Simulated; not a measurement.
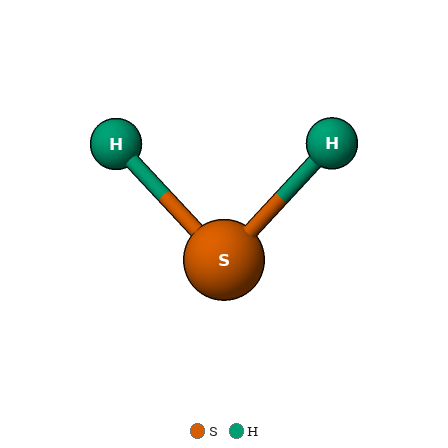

Harmonic vibrations computed with RKS PBE0-D4/def2-TZVP at a stationary point of the same level.

### Is this a minimum or a saddle point?

A minimum: no imaginary frequency, and the lowest mode lies at 1209 cm⁻¹.

### List the wavenumbers.

3 modes: 1209, 2724, 2740 cm⁻¹.

The PBE0-D4/def2-TZVP vibrational analysis behind this (3 atoms in its input) needed 2.9 s of wall time on 4 threads of Intel Xeon at 2.5 GHz. The host was shared, so the time is rough. The program was a development build.
